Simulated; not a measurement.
Run report: GeS, geometry relaxation

System: GeS (germanium sulfide (GeS)), SMILES [S+]#[Ge-].
Method: MP2/Sapporo-DZP, RHF.

Figures and captions count atoms from 1; the log counts them from 0 in places.

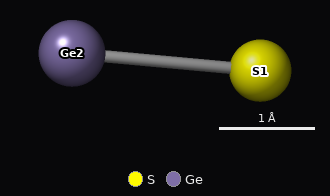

Fig. 1: The structure as given in the input (ball-and-stick view, seen at a tilt; atoms are numbered from 1 in the order of the input). Sticks mark near contacts.

**The input**
```yaml
crystal:
  periodic: [false, false, false]
  atoms:
    - {symbol: S, position_ang: [0.000000, 0.000000, 0.000000]}
    - {symbol: Ge, position_ang: [0.000000, 0.000000, 2.012086]}
basis:
  gaussian:
    orbitals: Sapporo-DZP.json
correlation:
  method: mp2
  frozen_orbitals: {Ge: 9, S: 5}
relax:
  f_tol: 0.002
```

Machine: 1 thread of Intel Xeon (Granite Rapids), 16 GiB of memory available, shared host.

Run as:
```bash
dft run in.yaml --threads 1 --pin off --max-ram 3480MiB --events-out events.jsonl --progress --plain --runs-dir runs
```

**Output**
```
The last accepted step is kept in runs//last_step.txt (removed where the run ends without a failure and the disk answers)
Functional definition: HF
  name "HF"
  exchange = exact_x
  correlation = 0
these checks for a lower state are left out or cut short: cluster_reference
507 factors; integrals over basis functions are off by at most 1.0e-4 eV
mean field evaluation 1: about -67289.4076 eV, gradient 1.9e1 eV
mean field evaluation 2: about -67289.4082 eV, gradient 1.9e1 eV
mean field evaluation 4: about -67290.8834 eV, gradient 1.3e0 eV
mean field evaluation 8: about -67290.8945 eV, gradient 4.7e-4 eV
mean field -67290.89451465 eV, -2472.8947620068 hartree, gradient 1.1e-6 eV, S^2 0.000000; 0 other end points of the search recorded, 0 dependent functions left out
14 core orbitals not correlated: weight in the atoms' cores, before any rotation towards them, 1.000 or more for the frozen orbitals, at most 0.000 for the correlated occupied ones
reference -67290.89451465 eV, -2472.8947620068 hartree; 10, 10 occupied and 21, 21 virtual orbitals, 507 factors
second order -6.02675262 eV of doubles, -0.00000000 eV of singles
the calculation of the forces begins
relax step   1: F+E_penalty+E_count = -67296.92126727 eV  Δ(F+E_penalty+E_count) = +0.000e0 eV  max|allowed force component| = 1.077e0 eV/Å  Δτ_max = 0.0000 Å  (48 SCF iters, accepted)
these checks for a lower state are left out or cut short: starts, cluster_reference, orbital_swaps, neighbouring_geometries, increment
507 factors; integrals over basis functions are off by at most 1.1e-4 eV
mean field evaluation 16: about -67290.8442 eV, gradient 9.2e-3 eV
mean field -67290.84418913 eV, -2472.8929125783 hartree, gradient 1.5e-6 eV, S^2 0.000000; 0 other end points of the search recorded, 0 dependent functions left out
14 core orbitals not correlated: weight in the atoms' cores, before any rotation towards them, 1.000 or more for the frozen orbitals, at most 0.000 for the correlated occupied ones
reference -67290.84418913 eV, -2472.8929125783 hartree; 10, 10 occupied and 21, 21 virtual orbitals, 507 factors
second order -6.09221118 eV of doubles, -0.00000000 eV of singles
the calculation of the forces begins
relax step   2: F+E_penalty+E_count = -67296.93640031 eV  Δ(F+E_penalty+E_count) = -1.513e-2 eV  max|allowed force component| = 4.682e-1 eV/Å  Δτ_max = 0.0277 Å  (35 SCF iters, accepted)
these checks for a lower state are left out or cut short: starts, cluster_reference, orbital_swaps, neighbouring_geometries, increment
507 factors; integrals over basis functions are off by at most 1.0e-4 eV
mean field -67290.86870087 eV, -2472.8938133680 hartree, gradient 1.8e-6 eV, S^2 0.000000; 0 other end points of the search recorded, 0 dependent functions left out
14 core orbitals not correlated: weight in the atoms' cores, before any rotation towards them, 1.000 or more for the frozen orbitals, at most 0.000 for the correlated occupied ones
reference -67290.86870087 eV, -2472.8938133680 hartree; 10, 10 occupied and 21, 21 virtual orbitals, 507 factors
second order -6.07199485 eV of doubles, -0.00000000 eV of singles
the calculation of the forces begins
relax step   3: F+E_penalty+E_count = -67296.94069572 eV  Δ(F+E_penalty+E_count) = -4.295e-3 eV  max|allowed force component| = 3.396e-2 eV/Å  Δτ_max = 0.0085 Å  (34 SCF iters, accepted)
these checks for a lower state are left out or cut short: starts, cluster_reference, orbital_swaps, neighbouring_geometries, increment
507 factors; integrals over basis functions are off by at most 1.0e-4 eV
mean field evaluation 32: about -67290.8702 eV, gradient 2.6e-3 eV
mean field -67290.87022325 eV, -2472.8938693143 hartree, gradient 1.7e-6 eV, S^2 0.000000; 0 other end points of the search recorded, 0 dependent functions left out
14 core orbitals not correlated: weight in the atoms' cores, before any rotation towards them, 1.000 or more for the frozen orbitals, at most 0.000 for the correlated occupied ones
reference -67290.87022325 eV, -2472.8938693143 hartree; 10, 10 occupied and 21, 21 virtual orbitals, 507 factors
second order -6.07049410 eV of doubles, -0.00000000 eV of singles
the calculation of the forces begins
relax step   4: F+E_penalty+E_count = -67296.94071734 eV  Δ(F+E_penalty+E_count) = -2.162e-5 eV  max|allowed force component| = 2.954e-4 eV/Å  Δτ_max = 0.0006 Å  (36 SCF iters, accepted)
```

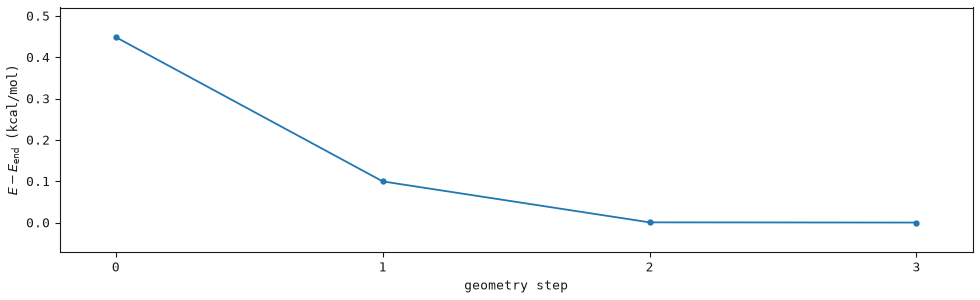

Fig. 2: Progress of the relaxation, step by step (the first geometry is step 0 here and step 1 in the log).

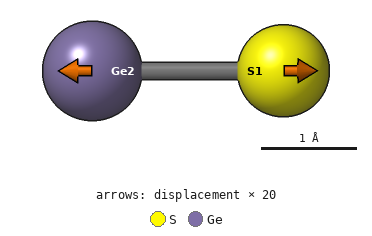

Fig. 3: The starting structure with the displacements as orange arrows, magnified 20 times (ball-and-stick view, seen on its broad side). The two geometries are laid on each other by the best rigid fit. Over 3 geometry steps the energy falls by 0.45 kcal/mol. The largest force component goes from 1.1 to 0.0003 eV/Å. The largest moves after the best rigid fit, 0.019 Å, are those of S1 and Ge2. Largest moves by element: S 0.019 Å, Ge 0.019 Å. Among the contacts that change: S1–Ge2 2.012 → 2.049 Å. (Atoms are counted from 1 in the order of the input.)

```
these checks for a lower state are left out or cut short: cluster_reference
507 factors; integrals over basis functions are off by at most 1.0e-4 eV
mean field -67290.87022325 eV, -2472.8938693143 hartree, gradient 1.7e-6 eV, S^2 0.000000; 1 other end points of the search recorded, 0 dependent functions left out
14 core orbitals not correlated: weight in the atoms' cores, before any rotation towards them, 1.000 or more for the frozen orbitals, at most 0.000 for the correlated occupied ones
reference -67290.87022325 eV, -2472.8938693143 hartree; 10, 10 occupied and 21, 21 virtual orbitals, 507 factors
second order -6.07049410 eV of doubles, -0.00000000 eV of singles
the calculation of the forces begins
Total energy: -67296.94071734 eV, -2473.1169558577 hartree
Atom 0 at    -0.000000    -0.000000    -0.018561 Å, force     0.000000    -0.000000     0.000295 eV/Å
Atom 1 at     0.000000     0.000000     2.030647 Å, force    -0.000000     0.000000    -0.000295 eV/Å
Dipole moment:     0.000000     0.000000     0.382062 e Å
Checks for a lower state left out: cluster_reference
```

**Trajectory as extended XYZ (Å, eV, eV/Å), 4 frames, from step=1 to step=4**
```
2
Properties=species:S:1:pos:R:3:forces:R:3 step=1 energy=-67296.92127
S     0.0000    0.0000    0.0000    0.0000   0.0000  -1.0769
Ge    0.0000    0.0000    2.0121    0.0000   0.0000   1.0769
2
Properties=species:S:1:pos:R:3:forces:R:3 step=2 energy=-67296.93640
S     0.0000    0.0000   -0.0277    0.0000   0.0000   0.4682
Ge    0.0000    0.0000    2.0397    0.0000   0.0000  -0.4682
2
Properties=species:S:1:pos:R:3:forces:R:3 step=3 energy=-67296.94070
S     0.0000    0.0000   -0.0192    0.0000   0.0000   0.0340
Ge    0.0000    0.0000    2.0313    0.0000   0.0000  -0.0340
2
Properties=species:S:1:pos:R:3:forces:R:3 step=4 energy=-67296.94072
S     0.0000    0.0000   -0.0186    0.0000   0.0000   0.0003
Ge    0.0000    0.0000    2.0306    0.0000   0.0000  -0.0003
```

**Results in brief**

```tsv
quantity	value
outcome	converged
total energy	−2473.116956 hartree
SCF energy	−2472.893869 hartree
MP2 energy	−2473.116956 hartree
correlation energy	−0.223087 hartree
basis functions	45
largest force	0.000 eV/Å
SCF solution under orbital rotations	stable
wall time	3.6 s
peak memory	0.11 GiB
```
